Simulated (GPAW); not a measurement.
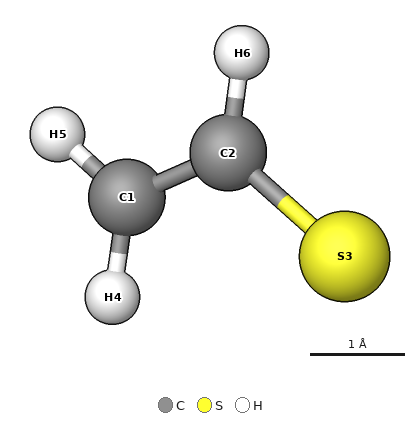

Figure 1. The structure (ball-and-stick view, seen at a tilt; atoms are numbered from 1 in the order of the input). Bond lengths as drawn: C–C 1.33 Å, C–H 1.08 Å and C–S 1.80 Å.

**Run report: C₂H₃S (charge −1), calculation of the molecule and its ions (part 1 of 2)**

System: C₂H₃S, charge −1, SMILES C=C[S-].
Method: PBEsol/szp(dzp), scalar-relativistic datasets (GPAW 26.7.0).

The geometry comes from this level: UFF from SMILES.

Input (mol_ipea.py)
```python
from ase import Atoms
from ase.io import write
from gpaw import GPAW, setup_paths
from gpaw.atom.configurations import parameters
from gpaw.atom.generator import Generator
from rdkit import Chem
from rdkit.Chem import AllChem

rd = Chem.AddHs(Chem.MolFromSmiles('C=C[S-]'))
AllChem.EmbedMolecule(rd, randomSeed=345)
AllChem.UFFOptimizeMolecule(rd)
mol = Atoms([a.GetSymbol() for a in rd.GetAtoms()], positions=rd.GetConformer().GetPositions())
write('start.xyz', mol)
mol.set_cell([13.0, 13.0, 13.0])
mol.center()

for symbol in ['C', 'H', 'S']:
    Generator(symbol, xcname='PBEsol', scalarrel=True, nofiles=True, txt=None).run(**parameters[symbol])
setup_paths.insert(0, '.')

energies = {}
for name, charge, unpaired in [('start', -1, 0), ('oxidised', 0, 1)]:
    mol.set_initial_magnetic_moments([unpaired / len(mol)] * len(mol))
    calc = GPAW(mode='lcao',
                occupations={'name': 'fermi-dirac', 'width': 0.0, 'fixmagmom': unpaired > 0},
                symmetry='off',
                charge=charge,
                h=0.2,
                xc='PBEsol',
                basis='szp(dzp)',
                maxiter=150,
                txt='-')
    mol.calc = calc
    energies[name] = mol.get_potential_energy()
    print(f'{name:10} {energies[name]:12.5f} eV')

ip = energies['oxidised'] - energies['start']
print(f'Vertical IP: {ip:.3f} eV')
```

Launch command:
```bash
python3 -u mol_ipea.py | tee mol_ipea.out
```

Output
```
__  _  _
 | _ |_)|_||  |
 |__||  | ||/\| - 26.7.0

units:  Angstrom and eV
cores:  1
OpenMP: False

Versions:
  Python: 3.12.14
  ASE:    3.29.0
  Numpy:  2.5.5
  Scipy:  1.18.1
  Libxc:  7.0.0

        _gpaw.cpython-312-x86_64-linux-gnu.so

Input parameters:
  mode=LCAO(),
  basis={'default': 'szp(dzp)'},
  charge=-1,
  h=0.2,
  maxiter=150,
  occupations=Occupations(name='fermi-dirac', width=0.0, fixmagmom=False),
  symmetry=Symmetry(point_group=False, time_reversal=False),
  xc=XC(name='PBEsol')
         .-------------------------------.
        /|                               |
       / |                               |
      /  |                               |
     /   |                               |
    /    |                               |
   /     |                               |
  /      |                               |
 *       |                               |
 |       |                               |
 |       |                               |
 |       |             H                 |
 |       |       H C  C  S               |
 |       |       H                       |
 |       |                               |
 |       |                               |
 |       .-------------------------------.
 |      /                               /
 |     /                               /
 |    /                               /
 |   /                               /
 |  /                               /
 | /                               /
 |/                               /
 *-------------------------------*

Atoms  # Å, Bohr magnetons
|   | symbol |        x |        y |        z |    initial magnetic moments |
|---|--------|----------|----------|----------|-----------------------------|
| 0 |      C | 5.597576 | 6.312480 | 6.522345 | ( 0.0000,  0.0000,  0.0000) |
| 1 |      C | 6.870295 | 6.684664 | 6.477887 | ( 0.0000,  0.0000,  0.0000) |
| 2 |      S | 8.187334 | 5.472492 | 6.682249 | ( 0.0000,  0.0000,  0.0000) |
| 3 |      H | 5.329661 | 5.275927 | 6.681899 | ( 0.0000,  0.0000,  0.0000) |
| 4 |      H | 4.812666 | 7.047137 | 6.398631 | ( 0.0000,  0.0000,  0.0000) |
| 5 |      H | 7.125719 | 7.724073 | 6.317751 | ( 0.0000,  0.0000,  0.0000) |

Unit cell  # Å
| periodic |         x |         y |         z |   lengths |    angles |
|----------|-----------|-----------|-----------|-----------|-----------|
|       no | 13.000000 |  0.000000 |  0.000000 | 13.000000 | 90.000000 |
|       no |  0.000000 | 13.000000 |  0.000000 | 13.000000 | 90.000000 |
|       no |  0.000000 |  0.000000 | 13.000000 | 13.000000 | 90.000000 |

Number of symmetries: 1
Symmetry operations  # r_c * U_cc + t_c -> r_c
|   | kind |            matrix            |
|---|------|------------------------------|
| 0 |  E   |  1, 0, 0,  0, 1, 0,  0, 0, 1 |

BZ-sampling:
  Number of BZ points: 1
  Number of IBZ points: 1

  Monkhorst-Pack size: [1, 1, 1]
  Monkhorst-Pack shift: [0, 0, 0]

K-points  # in reciprocal-cell coordinates
|   |                                coordinates |     weight |
|---|--------------------------------------------|------------|
| 0 | (  0.00000000,   0.00000000,   0.00000000) | 1.00000000 |

basis functions: 39
Spin-components: 1 (collinear spins)
Bands:           15
Projectors:      24
Spin-degeneracy: 2
Datatype:        <class 'float'>

  Storage: CPU
  Wave functions: 4_680 bytes (4_680 per core)

Parallelization:
  kpt:    1
  domain: 1
  band:   1

Density:
  Valence electrons: 17.0
  Components: 1
  Grid points: [64 64 64]
  Charge: -1.0  # |e|

Potential:
  Grid points: [64 64 64]

species:
  C:
    name:    Carbon
    Z:       6.0
    valence: 4
    core:    2
    charge:  0.0  # [|e|]
    file:    C.PBEsol
    compensation charges:
      type: gauss
      rc: 0.20  # [Å]
      lmax: 2
    cutoffs:
      filter: 1.14  # [Å]
      core: 1.14  # [Å]
    projectors
    | kind |    occ | energy [eV] | rcut [Å] |
    |------|--------|-------------|----------|
    |   2s |  2.000 |     -13.648 |    0.635 |
    |   2p |  2.000 |      -5.232 |    0.635 |
    |    s |        |      13.563 |    0.635 |
    |    p |        |      21.979 |    0.635 |
    |    d |        |       0.000 |    0.635 |

    LCAO basis set for C:
      Name: szp(dzp)
      File: C.dzp.basis.gz
      Number of radial functions: 3
      Number of spherical harmonics: 9
        l=0, rc=5.5469 Bohr: 2s-sz confined orbital
        l=1, rc=6.6719 Bohr: 2p-sz confined orbital
        l=2, rc=6.6719 Bohr: d-type Gaussian polarization
      Number of RI-basis functions 0

  S:
    name:    Sulfur
    Z:       16.0
    valence: 6
    core:    10
    charge:  0.0  # [|e|]
    file:    S.PBEsol
    compensation charges:
      type: gauss
      rc: 0.24  # [Å]
      lmax: 2
    cutoffs:
      filter: 1.77  # [Å]
      core: 1.66  # [Å]
    projectors
    | kind |    occ | energy [eV] | rcut [Å] |
    |------|--------|-------------|----------|
    |   3s |  2.000 |     -17.192 |    0.974 |
    |   3p |  4.000 |      -6.978 |    0.979 |
    |    s |        |      10.020 |    0.974 |
    |    p |        |      20.234 |    0.979 |
    |    d |        |       0.000 |    0.900 |

    LCAO basis set for S:
      Name: szp(dzp)
      File: S.dzp.basis.gz
      Number of radial functions: 3
      Number of spherical harmonics: 9
        l=0, rc=5.5156 Bohr: 3s-sz confined orbital
        l=1, rc=6.9375 Bohr: 3p-sz confined orbital
        l=2, rc=6.9375 Bohr: d-type Gaussian polarization
      Number of RI-basis functions 0

  H:
    name:    Hydrogen
    Z:       1.0
    valence: 1
    core:    0
    charge:  0.0  # [|e|]
    file:    H.PBEsol
    compensation charges:
      type: gauss
      rc: 0.15  # [Å]
      lmax: 2
    cutoffs:
      filter: 0.85  # [Å]
      core: 0.53  # [Å]
    projectors
    | kind |    occ | energy [eV] | rcut [Å] |
    |------|--------|-------------|----------|
    |   1s |  1.000 |      -6.334 |    0.476 |
    |    s |        |      20.878 |    0.476 |
    |    p |        |       0.000 |    0.476 |

    LCAO basis set for H:
      Name: szp(dzp)
      File: H.dzp.basis.gz
      Number of radial functions: 2
      Number of spherical harmonics: 4
        l=0, rc=6.4219 Bohr: 1s-sz confined orbital
        l=1, rc=6.4219 Bohr: p-type Gaussian polarization
      Number of RI-basis functions 0

Reference energy: -12922.856499  # eV

eigensolver:
  <gpaw.new.lcao.eigensolver.LCAOEigensolver object at 0x7ae9d2bec890>
density mixing:
  MSR1-Mixer
  Pratt-step length: 0.05
  Maximum mixing coefficient: 0.75
  Old densities: 10
  SVD Regularization: 0.005
  Good broyden scale: 1.0
  Trust region scale: 1.0
  Backstep threshold: 4.0
  History deletion threshold: 6.0
  Fourier metric: weight=20.0, sigma=0.015

occupation numbers:
  # Zero width

FastPoissonSolver using
    Stencil: 6*3+1=19 point O(h^6) finite-difference Laplacian
    FFT axes: []
    FST axes: [np.int64(0), np.int64(1), np.int64(2)]

xc functional:
  name: PBEsol with 2 nearest neighbor stencil
interpolation: tri-quintic # 5. degree polynomial

         .-------------------------------.
        /|                               |
       / |                               |
      /  |                               |
     /   |                               |
    /    |                               |
   /     |                               |
  /      |                               |
 *       |                               |
 |       |                               |
 |       |                               |
 |       |             H                 |
 |       |       H C  C  S               |
 |       |       H                       |
 |       |                               |
 |       |                               |
 |       .-------------------------------.
 |      /                               /
 |     /                               /
 |    /                               /
 |   /                               /
 |  /                               /
 | /                               /
 |/                               /
 *-------------------------------*

Atoms  # Å, Bohr magnetons
|   | symbol |        x |        y |        z |    initial magnetic moments |
|---|--------|----------|----------|----------|-----------------------------|
| 0 |      C | 5.597576 | 6.312480 | 6.522345 | ( 0.0000,  0.0000,  0.0000) |
| 1 |      C | 6.870295 | 6.684664 | 6.477887 | ( 0.0000,  0.0000,  0.0000) |
| 2 |      S | 8.187334 | 5.472492 | 6.682249 | ( 0.0000,  0.0000,  0.0000) |
| 3 |      H | 5.329661 | 5.275927 | 6.681899 | ( 0.0000,  0.0000,  0.0000) |
| 4 |      H | 4.812666 | 7.047137 | 6.398631 | ( 0.0000,  0.0000,  0.0000) |
| 5 |      H | 7.125719 | 7.724073 | 6.317751 | ( 0.0000,  0.0000,  0.0000) |

Unit cell  # Å
| periodic |         x |         y |         z |   lengths |    angles |
|----------|-----------|-----------|-----------|-----------|-----------|
|       no | 13.000000 |  0.000000 |  0.000000 | 13.000000 | 90.000000 |
|       no |  0.000000 | 13.000000 |  0.000000 | 13.000000 | 90.000000 |
|       no |  0.000000 |  0.000000 | 13.000000 | 13.000000 | 90.000000 |

Number of symmetries: 1
Symmetry operations  # r_c * U_cc + t_c -> r_c
|   | kind |            matrix            |
|---|------|------------------------------|
| 0 |  E   |  1, 0, 0,  0, 1, 0,  0, 0, 1 |

BZ-sampling:
  Number of BZ points: 1
  Number of IBZ points: 1

  Monkhorst-Pack size: [1, 1, 1]
  Monkhorst-Pack shift: [0, 0, 0]

K-points  # in reciprocal-cell coordinates
|   |                                coordinates |     weight |
|---|--------------------------------------------|------------|
| 0 | (  0.00000000,   0.00000000,   0.00000000) | 1.00000000 |

basis functions: 39
Spin-components: 1 (collinear spins)
Bands:           15
Projectors:      24
Spin-degeneracy: 2
Datatype:        <class 'float'>

  Storage: CPU
  Wave functions: 4_680 bytes (4_680 per core)

Parallelization:
  kpt:    1
  domain: 1
  band:   1

Density:
  Valence electrons: 17.0
  Components: 1
  Grid points: [64 64 64]
  Charge: -1.0  # |e|

Potential:
  Grid points: [64 64 64]

species:
  C:
    name:    Carbon
    Z:       6.0
    valence: 4
    core:    2
    charge:  0.0  # [|e|]
    file:    C.PBEsol
    compensation charges:
      type: gauss
      rc: 0.20  # [Å]
      lmax: 2
    cutoffs:
      filter: 1.14  # [Å]
      core: 1.14  # [Å]
    projectors
    | kind |    occ | energy [eV] | rcut [Å] |
    |------|--------|-------------|----------|
    |   2s |  2.000 |     -13.648 |    0.635 |
    |   2p |  2.000 |      -5.232 |    0.635 |
    |    s |        |      13.563 |    0.635 |
    |    p |        |      21.979 |    0.635 |
    |    d |        |       0.000 |    0.635 |

    LCAO basis set for C:
      Name: szp(dzp)
      File: C.dzp.basis.gz
      Number of radial functions: 3
      Number of spherical harmonics: 9
        l=0, rc=5.5469 Bohr: 2s-sz confined orbital
        l=1, rc=6.6719 Bohr: 2p-sz confined orbital
        l=2, rc=6.6719 Bohr: d-type Gaussian polarization
      Number of RI-basis functions 0

  S:
    name:    Sulfur
    Z:       16.0
    valence: 6
    core:    10
    charge:  0.0  # [|e|]
    file:    S.PBEsol
    compensation charges:
      type: gauss
      rc: 0.24  # [Å]
      lmax: 2
    cutoffs:
      filter: 1.77  # [Å]
      core: 1.66  # [Å]
    projectors
    | kind |    occ | energy [eV] | rcut [Å] |
    |------|--------|-------------|----------|
    |   3s |  2.000 |     -17.192 |    0.974 |
    |   3p |  4.000 |      -6.978 |    0.979 |
    |    s |        |      10.020 |    0.974 |
    |    p |        |      20.234 |    0.979 |
    |    d |        |       0.000 |    0.900 |

    LCAO basis set for S:
      Name: szp(dzp)
      File: S.dzp.basis.gz
      Number of radial functions: 3
      Number of spherical harmonics: 9
        l=0, rc=5.5156 Bohr: 3s-sz confined orbital
        l=1, rc=6.9375 Bohr: 3p-sz confined orbital
        l=2, rc=6.9375 Bohr: d-type Gaussian polarization
      Number of RI-basis functions 0

  H:
    name:    Hydrogen
    Z:       1.0
    valence: 1
    core:    0
    charge:  0.0  # [|e|]
    file:    H.PBEsol
    compensation charges:
      type: gauss
      rc: 0.15  # [Å]
      lmax: 2
    cutoffs:
      filter: 0.85  # [Å]
      core: 0.53  # [Å]
    projectors
    | kind |    occ | energy [eV] | rcut [Å] |
    |------|--------|-------------|----------|
    |   1s |  1.000 |      -6.334 |    0.476 |
    |    s |        |      20.878 |    0.476 |
    |    p |        |       0.000 |    0.476 |

    LCAO basis set for H:
      Name: szp(dzp)
      File: H.dzp.basis.gz
      Number of radial functions: 2
      Number of spherical harmonics: 4
        l=0, rc=6.4219 Bohr: 1s-sz confined orbital
        l=1, rc=6.4219 Bohr: p-type Gaussian polarization
      Number of RI-basis functions 0

Reference energy: -12922.856499  # eV

eigensolver:
  <gpaw.new.lcao.eigensolver.LCAOEigensolver object at 0x7ae9cd0cce30>
density mixing:
  MSR1-Mixer
  Pratt-step length: 0.05
  Maximum mixing coefficient: 0.75
  Old densities: 10
  SVD Regularization: 0.005
  Good broyden scale: 1.0
  Trust region scale: 1.0
  Backstep threshold: 4.0
  History deletion threshold: 6.0
  Fourier metric: weight=20.0, sigma=0.015

occupation numbers:
  # Zero width

FastPoissonSolver using
    Stencil: 6*3+1=19 point O(h^6) finite-difference Laplacian
    FFT axes: []
    FST axes: [np.int64(0), np.int64(1), np.int64(2)]

xc functional:
  name: PBEsol with 2 nearest neighbor stencil
interpolation: tri-quintic # 5. degree polynomial

Initialization done in: 10.848 s

convergence criteria:
- Maximum [total energy] change in last 3 cyles: 0.0005 eV / valence electron
- Maximum integral of absolute [dens]ity change: 0.0001 electrons / valence electron
- Maximum integral of absolute [eigenst]ate change: 4e-08 eV^2 / valence electron
maximum number of iterations: 150

SCF iterations
|iter     |     time |      energy | eigst |  dens |
|---------|----------|-------------|-------|-------|
|iter:   1| 00:00:11 |  -30.148535 |      c|       |
|iter:   2| 00:00:13 |  -29.799782 |      c| -0.86 |
|iter:   3| 00:00:15 |  -28.683179 |      c| -0.89 |
|iter:   4| 00:00:16 |  -28.667372 |      c| -1.38 |
|iter:   5| 00:00:18 |  -28.637706 |      c| -1.63 |
|iter:   6| 00:00:19 |  -28.635592 |      c| -2.09 |
|iter:   7| 00:00:21 |  -28.635353c|      c| -2.66 |
|iter:   8| 00:00:22 |  -28.635331c|      c| -3.20 |
|iter:   9| 00:00:24 |  -28.635326c|      c| -3.64 |
|iter:  10| 00:00:26 |  -28.635326c|      c| -4.86c|

Converged in 10 steps
SCF loop duration: 14.315 s (1.431 s/step)
Energy contributions relative to reference atoms: (reference = -12922.856499)

Energy contributions:
  Kinetic:          38.481213
  Coulomb:         -32.098782
  Zero:              0.256587
  External:          0.000000
  Xc:              -35.274345
  Entropy:           0.000000
  Spinorbit:         0.000000
  ----------------------------
  Free energy:     -28.635326
  Extrapolated:    -28.635326

dipole moment: (-7.174846, -5.954759, -6.595613)  # |e|*Ang
```

The GPAW run behind this (6 atoms in its input) took 2.2 min of wall time on one thread of AMD EPYC 7571. The host was shared, so the time is rough.
